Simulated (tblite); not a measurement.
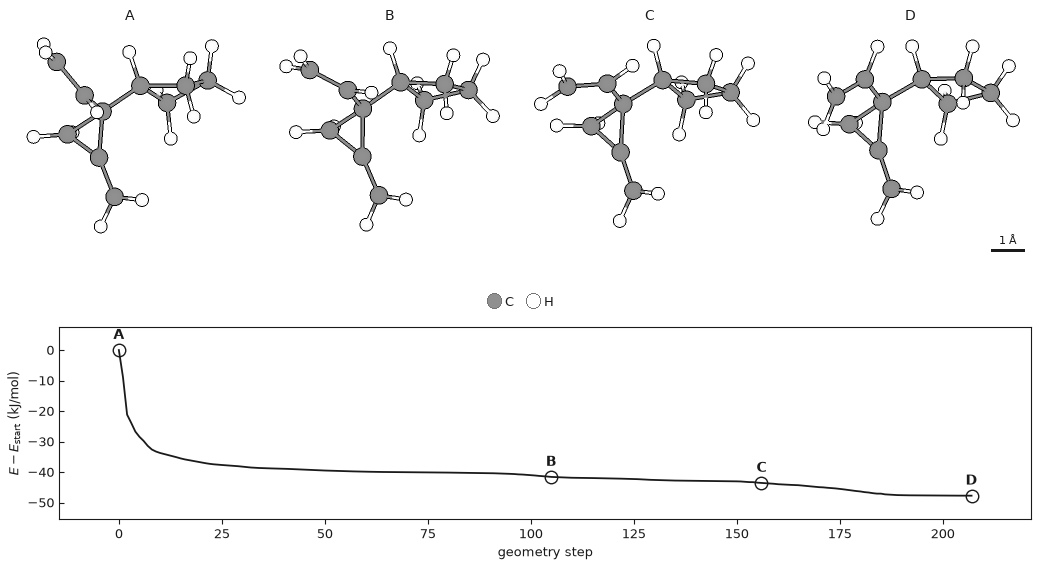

Frames of a relaxation of C10H14, marked on the history of the run. Style: ball-and-stick. Shown at a tilt.

These are results of GFN2-xTB geometry optimisation, gas phase (tblite), not measurements. 

> Describe the path.

After 207 geometry steps the energy has fallen by 47.7 kJ/mol. The atom that moves furthest after the best rigid fit is an H atom (2.83 Å). By element the largest moves are H 2.83 Å, C 1.14 Å. Near-neighbour distances that change, for instance: C–C 1.592 → 1.534 Å, C–C 1.404 → 1.461 Å, C–C 1.421 → 1.475 Å, C–C 1.570 → 1.542 Å. Bond angles that change, for instance: C–C–C 68.6° → 63.0°, C–C–C 122.0° → 118.4°, C–C–C 115.3° → 118.8°. Groups turn about C–C by about 110°. From step 0 to 105: an H atom moves most (0.86 Å), energy −41.6 kJ/mol. From step 105 to 156: an H atom moves most (1.25 Å), energy −1.97 kJ/mol. From step 156 to 207: an H atom moves most (1.11 Å), energy −4.17 kJ/mol.

The GFN2-xTB geometry optimisation behind this (24 atoms in its input) took 1.5 s (wall time) on one thread of Arm Neoverse V2, with a peak memory of 0.18 GiB. The host was shared with other jobs, which can slow a run.
